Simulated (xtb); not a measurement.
Energy and gradient calculation, with input and output: C$_{3}$H$_{7}$GeNS

- system: C$_{3}$H$_{7}$GeNS, SMILES [CH3][GeH2][S]CC#N
- method: GFN-FF (xtb 6.7.1)

The geometry comes from this level: GFN2-xTB.

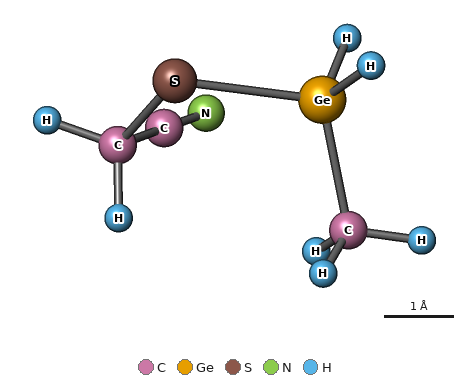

**Figure 1.** The structure as given in the input (ball-and-stick view, seen at a tilt). Sticks mark near contacts. Bond lengths as drawn: C–C 1.43 Å, C–Ge 1.98 Å, C–H 1.09 Å, C–N 1.14 Å, C–S 1.85 Å, Ge–H 1.51 Å and Ge–S 2.23 Å.

Summary

- outcome: converged
- total energy: −1.863897 hartree
- dispersion energy: −0.008266 hartree
- largest force: 2.301 eV/Å
- dipole moment: 3.83 D
- hardware: 1 thread of Arm Neoverse N1, 98 GiB of memory available, shared host
- peak memory: 0.072 GiB

Input (mol.xyz)
```
13

C      1.565450     0.817860     0.384560
Ge    -0.337960     1.174840     0.773070
S     -1.442100    -0.738790     1.090930
C     -0.888780    -1.722210    -0.374900
C     -0.835480    -0.874050    -1.522420
N     -0.783300    -0.128300    -2.389480
H      1.991400     0.149750     1.130330
H      1.678660     0.368850    -0.599190
H      2.123840     1.748170     0.398650
H     -1.005820     1.982930    -0.308590
H     -0.533070     1.888230     2.086320
H     -1.625080    -2.515510    -0.504860
H      0.092230    -2.151770    -0.164430
```

File .CHRG
```
0
```

File .UHF
```
0
```

Launched with:
```bash
xtb --grad --gff -- mol.xyz > xtb.out 2> xtb.err
```

Log
```
* xtb version 6.7.1
   ID    Z sym.   atoms
    1    6 C      1, 4, 5
    2   32 Ge     2
    3   16 S      3
    4    7 N      6
    5    1 H      7-13

           -------------------------------------------------
          |                Calculation Setup                |
           -------------------------------------------------

          program call               : xtb --grad --gff -- mol.xyz
          coordinate file            : mol.xyz
          omp threads                :                     1

          charge from .CHRG file: 0

          ==================== Thresholds ====================
          CN  :   150.00000
          rep :   500.00000
          disp:  2500.00000
          HB1 :   250.00000
          HB2 :   450.00000

          Pauling EN used:
          Z : 1  EN :  2.20
          Z : 6  EN :  2.55
          Z : 7  EN :  3.04
          Z :16  EN :  2.58
          Z :32  EN :  2.01
          electric field strengths (au): 0.000

           -------------------------------------------------
          |           Force Field Initialization            |
           -------------------------------------------------

          distances ...
          ----------------------------------------
          generating topology and atomic info file ...
          pair mat ...
          computing topology distances matrix with Floyd-Warshall algo ...
          making topology EEQ charges ...
          #fragments for EEQ constrain: 1
          ----------------------------------------
          generating topology and atomic info file ...
          pair mat ...
          computing topology distances matrix with Floyd-Warshall algo ...
          making topology EEQ charges ...
          #fragments for EEQ constrain: 1
          rings ...
          # BATM   62
          # H in HB   2

  atom   neighbors  erfCN metchar sp-hybrid imet pi  qest     coordinates
    1  C       4    3.48   0.00         3    0    0  -0.087    2.958272    1.545531    0.726713
    2  Ge      4    3.46   0.02         3    0    0   0.170   -0.638652    2.220126    1.460891
    3  S       2    1.97   0.00         3    0    0  -0.098   -2.725174   -1.396111    2.061559
    4  C       4    3.49   0.00         3    0    0  -0.014   -1.679551   -3.254505   -0.708458
    5  C       2    1.99   0.00         1    0    1   0.073   -1.578828   -1.651715   -2.876957
    6  N       1    0.98   0.00         1    0    1  -0.296   -1.480222   -0.242452   -4.515463
    7  H       1    0.97   0.00         0    0    0   0.046    3.763201    0.282986    2.136014
    8  H       1    0.97   0.00         0    0    0   0.046    3.172208    0.697025   -1.132305
    9  H       1    0.97   0.00         0    0    0   0.046    4.013476    3.303563    0.753339
   10  H       1    0.96   0.01         0    0    0   0.002   -1.900724    3.747195   -0.583151
   11  H       1    0.96   0.01         0    0    0   0.002   -1.007356    3.568238    3.942573
   12  H       1    0.97   0.00         0    0    0   0.055   -3.070956   -4.753625   -0.954047
   13  H       1    0.97   0.00         0    0    0   0.055    0.174289   -4.066256   -0.310728

          #atoms :   13
          #bonds :   12
          #angl  :   20
          #tors  :   16
          #nmol  :   1
          #optfrag :   1
           -------------------------------------------------
          |                   G F N - F F                   |
          |          A general generic force-field          |
          |                  Version 1.0.3                  |
           -------------------------------------------------
          Number of HB bonds (bound hydrogen)     6
          Number of HB bonds (unbound hydrogen)   0
          Number of XB bonds                      0

 E+G (total)                   0 d,  0 h,  0 min,  0.000 sec
 distance/D3 list               ...        0 min,  0.000 sec (  1.219%)
 non bonded repulsion           ...        0 min,  0.000 sec (  8.925%)
 dCN                            ...        0 min,  0.000 sec (  6.212%)
 EEQ energy and q               ...        0 min,  0.000 sec ( 14.833%)
 D3                             ...        0 min,  0.000 sec ( 12.270%)
 EEQ gradient                   ...        0 min,  0.000 sec (  3.046%)
 bonds                          ...        0 min,  0.000 sec (  8.871%)
 bend and torsion               ...        0 min,  0.000 sec ( 14.365%)
 bonded ATM                     ...        0 min,  0.000 sec (  5.242%)
 HB/XB (incl list setup)        ...        0 min,  0.000 sec ( 17.551%)

         :::::::::::::::::::::::::::::::::::::::::::::::::::::
         ::                     SUMMARY                     ::
         :::::::::::::::::::::::::::::::::::::::::::::::::::::
         :: total energy              -1.863897072693 Eh    ::
         :: gradient norm              0.069297492581 Eh/a0 ::
         ::.................................................::
         :: bond energy               -1.931528047507 Eh    ::
         :: angle energy               0.018890185140 Eh    ::
         :: torsion energy             0.000431969529 Eh    ::
         :: repulsion energy           0.100821929039 Eh    ::
         :: electrostat energy        -0.043449752047 Eh    ::
         :: dispersion energy         -0.008265758184 Eh    ::
         :: HB energy                  0.000000000000 Eh    ::
         :: XB energy                  0.000000000000 Eh    ::
         :: bonded atm energy         -0.000797598663 Eh    ::
         :: external energy            0.000000000000 Eh    ::
         :: add. restraining           0.000000000000 Eh    ::
         :: total charge               0.000000000000 e     ::
         :::::::::::::::::::::::::::::::::::::::::::::::::::::

           -------------------------------------------------
          |                Property Printout                |
           -------------------------------------------------

molecular dipole:
                 x           y           z       tot (Debye)
 q only:        0.671       0.161       1.340       3.832

           -------------------------------------------------
          | TOTAL ENERGY               -1.863897072693 Eh   |
          | GRADIENT NORM               0.069297492581 Eh/α |
           -------------------------------------------------
########################################################################
[WARNING] Runtime exception occurred
-1- gfnff_setup: Could not read topology file.
########################################################################

------------------------------------------------------------------------
------------------------------------------------------------------------
 total:
 *  cpu-time:     0 d,  0 h,  0 min,  0.004 sec
 * ratio c/w:     0.993 speedup
 SCF:
 *  cpu-time:     0 d,  0 h,  0 min,  0.000 sec
 * ratio c/w:     1.000 speedup
```

Standard error
```
normal termination of xtb
```
